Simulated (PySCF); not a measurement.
# C$_{5}$H$_{8}$O$_{2}$, SMILES `COC(=O)C(C)=C`: electronic structure

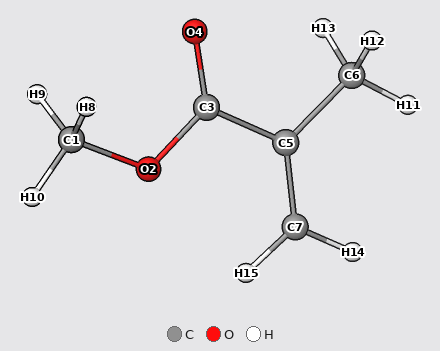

The molecule, with its atoms numbered as below. No frequency check shows the geometry to be a minimum.

Cartesian coordinates (Å):

```
C1      -2.5301   -0.1608    0.0001
O2      -1.1938   -0.6378    0.0014
C3      -0.2382    0.3058    0.0002
O4      -0.4853    1.4872   -0.0012
C5       1.1382   -0.2592    0.0001
C6       2.2262    0.7667    0.0016
C7       1.3508   -1.5707   -0.0009
H8      -2.7170    0.4494    0.8855
H9      -2.7161    0.4474   -0.8889
H10     -3.1672   -1.0414    0.0007
H11      3.2049    0.2961   -0.0021
H12      2.1297    1.4071    0.8756
H13      2.1306    1.4052   -0.8760
H14      2.3490   -1.9758   -0.0004
H15      0.5373   -2.2742   -0.0022
```

## 1. Bonding charge

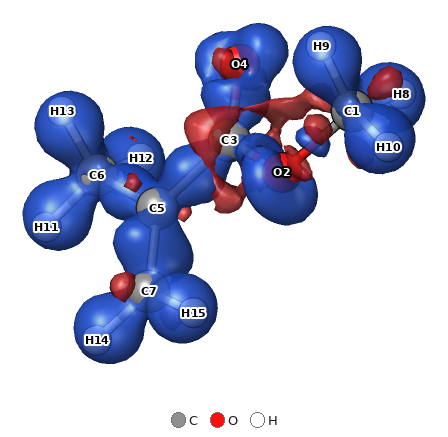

Deformation density (molecule less spherical, spin-averaged free atoms at the same positions), surfaces at ±0.13 e/Å³; blue: gain, red: loss.

PySCF calculation, B3LYP/def2-SVP, gas phase; geometry: GFN2-xTB.

Q: Describe the bonding that the map shows.

A: The five largest and four smallest: C1–H10: +0.75 e/Å³ at the bond critical point (bond length 1.09 Å, Mayer order 1.0). C1–H8 and C1–H9: +0.74 e/Å³ at the bond critical point (bond length 1.09 Å, Mayer order 1.0). C7–H15: +0.74 e/Å³ at the bond critical point (bond length 1.07 Å, Mayer order 0.9). C5–C7: +0.72 e/Å³ at the bond critical point (bond length 1.33 Å, Mayer order 2.0). C7–H14: +0.72 e/Å³ at the bond critical point (bond length 1.08 Å, Mayer order 0.9). C3–C5: +0.56 e/Å³ at the bond critical point (bond length 1.49 Å, Mayer order 1.0). C5–C6: +0.48 e/Å³ at the bond critical point (bond length 1.50 Å, Mayer order 1.1). O2–C3: +0.26 e/Å³ at the bond critical point (bond length 1.34 Å, Mayer order 1.2). C1–O2: +0.04 e/Å³ at the bond critical point (bond length 1.42 Å, Mayer order 0.9); up to 0.6 Å beside the axis the gain reaches +0.28 e/Å³. In all, 3.3 electrons gather in the regions of gain relative to the promolecule. A small or negative value marks a very polar bond, one between electron-rich atoms, whose free-atom densities already overlap strongly, a long bond to a heavier atom, or a closed-shell contact such as a hydrogen bond.

Q: Where do the Hirshfeld charges lie?

A: The highest Hirshfeld charge is on C3 (+0.21 e), the lowest on O4 (−0.25 e).

## 2. Bond critical points

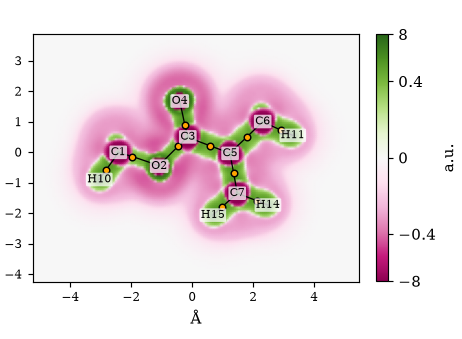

Negative Laplacian of the density (−∇²ρ) in a plane through 11 of the atoms (green positive, pink negative, colour scale in a.u., logarithmic beyond ±0.04), with bond paths and bond critical points (dots).

Q: At which bond critical points in this plane is charge locally concentrated, and at which depleted?

A: Concentrated (∇²ρ < 0): C5–C7 (−0.93 a.u.); O2–C3 (−0.39 a.u.); C7–H15 (−1.14 a.u.); C1–H10 (−1.12 a.u.); C7–H14 (−1.10 a.u.); C6–H11 (−1.03 a.u.); C3–C5 (−0.68 a.u.); C5–C6 (−0.61 a.u.); C1–O2 (−0.32 a.u.). Depleted (∇²ρ > 0): C3–O4 (+0.28 a.u., H = −0.739). A positive Laplacian with clearly negative H marks a strongly polar covalent bond, whose critical point lies close to the core of the less electronegative atom.

Q: Where along C3–O4 does the critical point lie?

A: 0.40 Å from C3 and 0.81 Å from O4.

## 3. Electrostatic potential

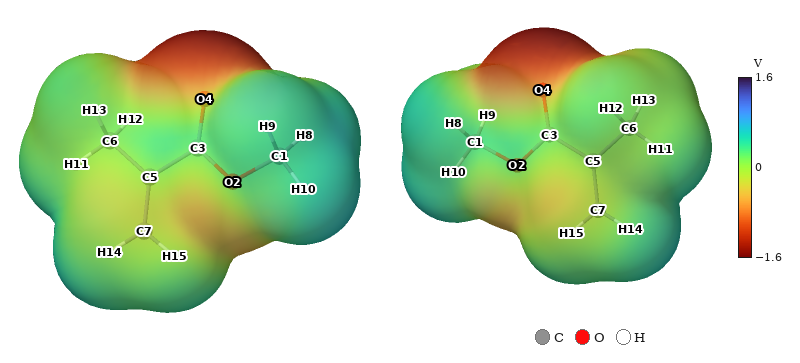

Electrostatic potential on the surface of electron density 0.001 a.u. (back view left, front view right).

Q: Where are the extremes of the potential on the surface?

A: Highest: 0.70 V, 1.3 Å from H10. Further maxima include 0.51 V, 1.4 Å from H8; 0.46 V, 1.3 Å from H15. Lowest: −1.55 V, 1.7 Å from O4. Further minima include −0.58 V, 1.8 Å from O2; −0.31 V, off the C5–C7 bond (2.1 to 2.2 Å from its atoms), and at like points elsewhere. The surface is sampled at points, so like sites can differ by a few per cent and only the strongest of them is named.

Q: What volume does the surface enclose, and what is the dipole moment?

A: About 136 Å³; the dipole moment is 1.6 D.

## 4. Excited states

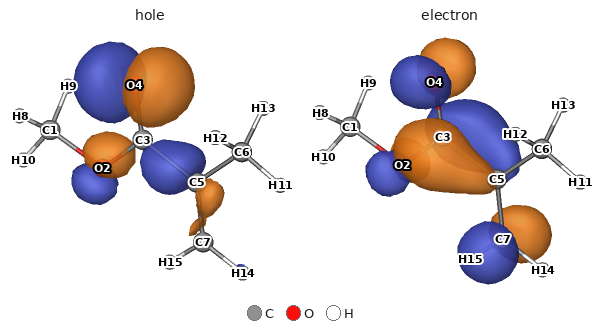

Leading natural transition orbital pair of S₁ (TDA singlet states); the surfaces enclose about 78 % of each orbital's density.

PySCF calculation, LC-wPBE/6-31+G*, gas phase; geometry: GFN2-xTB.

Q: What kind of excitation is it, and where does it lie?

A: 5.38 eV (230 nm), f = 0.000 (very weak), n → π*; the leading pair carries 99 %; hole on O4 (66 %), O2 (10 %) and C3 (10 %), electron on C3 (33 %), O4 (24 %) and C7 (16 %); their centroids lie 1.0 Å apart. In canonical orbitals it is mainly HOMO−1 → LUMO (82 %). The HOMO–LUMO gap is 11.51 eV.

## 5. In an electric field

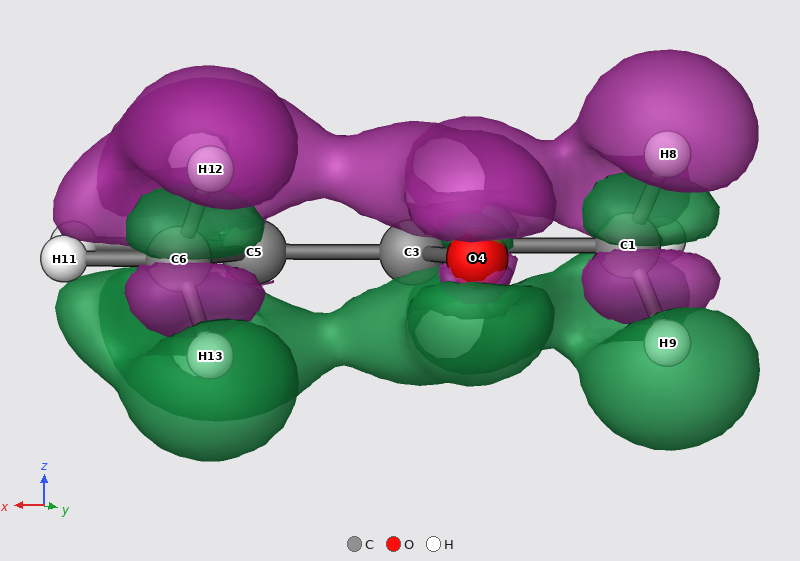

Change of the electron density in a uniform field of 0.41 V/Å, surfaces at ±0.002 e/Å³ (green: gain, purple: loss).

Computed with PySCF, PBE0/6-31+G*, geometry: GFN2-xTB. The basis has diffuse s and p functions alone, which still leaves polarisabilities too small, most of all across bonds.

Q: Along which Cartesian direction does the field point?

A: Along +z: electrons gather on the −z side, against the field.

Q: What dipole is induced, and what polarisability does it imply?

A: The induced dipole is 0.91 D (along the field); α along this axis, from the fields in both directions, is 45 bohr³ (6.6 Å³).

Q: Which atoms gain and lose the most charge?

A: Electrons gather most on H9 (Hirshfeld charge changes by −0.012 e) and leave H8 most (+0.011 e); 0.099 electrons are displaced in all.

## 6. Removing or adding an electron

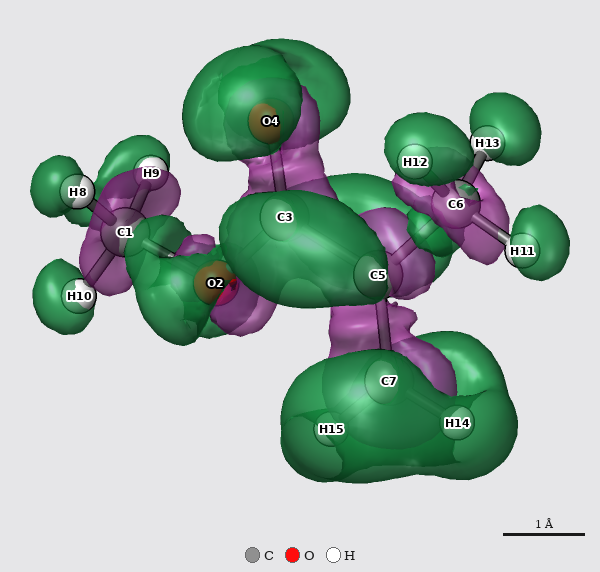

Fukui function f⁺ = ρ(N+1) − ρ(N) at fixed geometry, surfaces at ±0.015 e/Å³ (green positive, purple negative).

Method: BLYP/6-311G**; geometry: GFN2-xTB; program: PySCF.

Q: Which atoms respond most to the addition of an electron?

A: f⁺ (Hirshfeld-condensed) is largest on C7 (0.19), O4 (0.14) and C3 (0.12); the vertical electron affinity is −1.11 eV (the stability of the anion's solution wasn't checked; negative, but this basis has no diffuse functions, so it doesn't show that the anion is unbound). Condensed values hint at sites of nucleophilic attack but needn't mark the atom that reacts. Shares this close don't rank the sites. Orbital relaxation makes it negative in places (0.25 e in all).

## 7. Localised orbitals

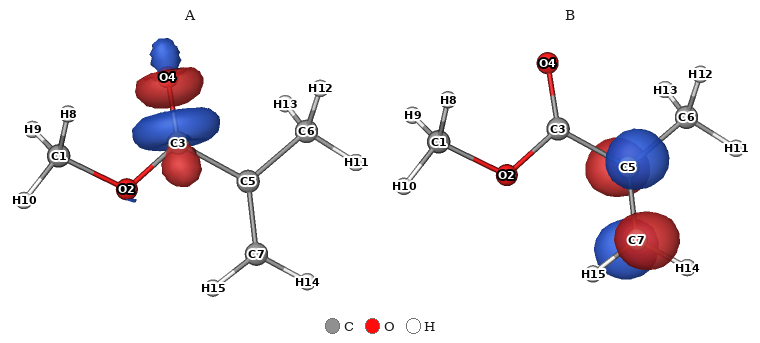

Intrinsic bond orbitals (IBO), occupied and valence-virtual; each surface holds about 70 % of the orbital's density. Energies are diagonal elements of the Fock matrix.

PySCF calculation, CAM-B3LYP/6-31G*, gas phase; geometry: GFN2-xTB.

Q: What does each orbital represent in a Lewis picture?

A: By panel:
- A: σ* orbital C3–O4 (C3 60 %, O4 39 %; 17.6 eV)
- B: π* orbital C7–C5 (C7 50 %, C5 48 %; 3.2 eV)

The PySCF runs shown took 27 s, 7.3 min, 68 s, 5.8 min and 22 s on 1 thread of Intel(R) Xeon(R) Platinum 8375C CPU @ 2.90GHz (Ice Lake), with other jobs on the host.
